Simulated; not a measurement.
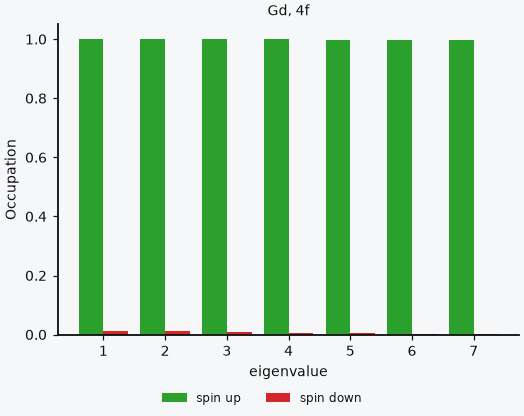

Eigenvalues of the local occupation matrix of the f shell (Löwdin-orthogonalised atomic projectors).

System: GdN, space group P6_3/mmc (No. 194), 4 atoms in the cell, NiAs type.

Space group P6_3/mmc (No. 194). a = 3.476 Å, b = 3.476 Å, c = 6.115 Å, α = 90.00°, β = 90.00°, γ = 120.00°
```csv
atom,site,symmetry,x,y,z
Gd,2a,-3m.,0.0000,0.0000,0.0000
N,2c,-6m2,0.3333,0.6667,0.2500
```

DFT PBE+U, scalar-relativistic, plane waves, PAW, Ueff = 6 eV on Gd f, spin-polarised, 5×5×3 k mesh, 420 eV cutoff.

**How many states of the shell are filled, counting eigenvalues over 0.6?**

Counting eigenvalues over 0.6 as filled, Gd has 7 filled f states (f⁷), 7 up and 0 down; the eigenvalues sum to 7.0.

The structure was built from a prototype or by substitution, so it need not be a known phase. The k mesh is coarse for this system. Spin-orbit coupling is left out, which matters for Gd. Open shells can settle in several states, and this one need not be the lowest.

Time and hardware: the PBE+U single point behind this (4 atoms in its input) needed 3.2 s on 2 threads of Arm Neoverse V2, with a peak memory of 0.4 GiB. Command: `dft run input.yaml --threads 2 --pin off --max-ram 2662MiB --backend cpu --events-out ev --progress --plain --runs-dir out`. The host was shared, and the program was a development build.
